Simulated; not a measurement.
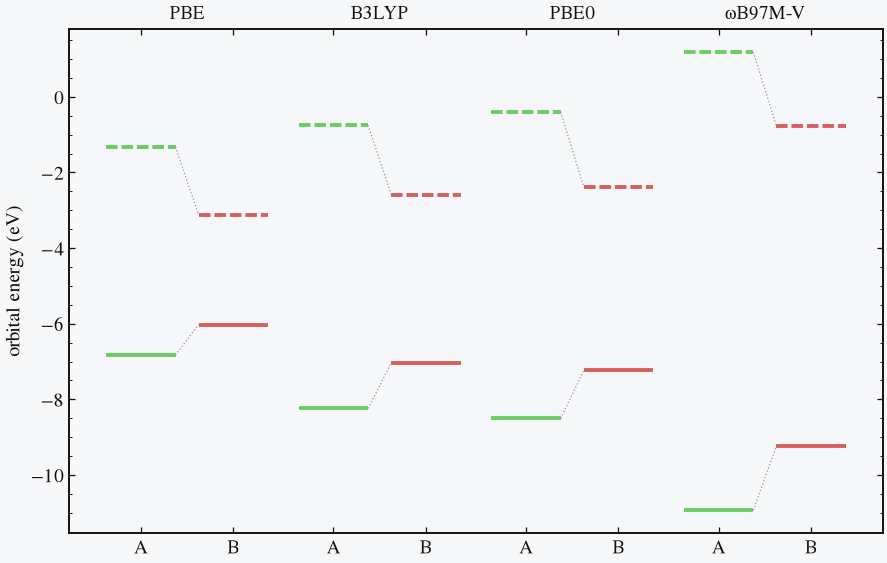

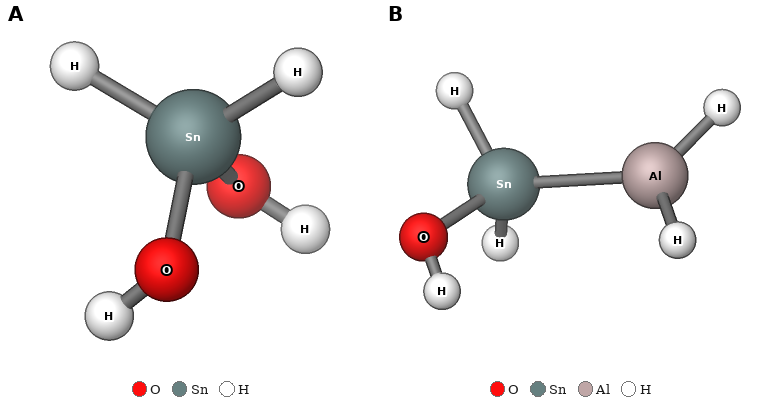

One change: A, SnH₄O₂ (SMILES [OH][SnH2][OH]), becomes B, AlSnH₅O (SMILES [OH][SnH2][AlH2]). OH on Sn is replaced by AlH₂. HOMO (solid) and LUMO (dashed) computed in def2-TZVPP at PBE0-D4/def2-TZVP geometries, both minima by their frequencies, gas phase. Empty levels above zero depend strongly on the basis.

What does the change do to HOMO and LUMO?

PBE: the HOMO rises by 0.80 eV, the LUMO falls by 1.80 eV, and the separation goes from 5.50 to 2.90 eV. B3LYP: the HOMO rises by 1.21 eV, the LUMO falls by 1.83 eV, and the separation goes from 7.49 to 4.45 eV. PBE0: the HOMO rises by 1.27 eV, the LUMO falls by 1.99 eV, and the separation goes from 8.10 to 4.84 eV. ωB97M-V: the HOMO rises by 1.70 eV, the LUMO falls by 1.96 eV, and the separation goes from 12.12 to 8.47 eV.

Do the functionals agree on the effect?

They agree on the direction for both levels; the HOMO shift lies between 0.80 and 1.70 eV and the LUMO shift between −1.99 and −1.80 eV, while the separations themselves differ by up to 6.6 eV between functionals.

Known limits of this run: core potentials past krypton; spin-orbit coupling is left out, and with Sn it can shift these values.
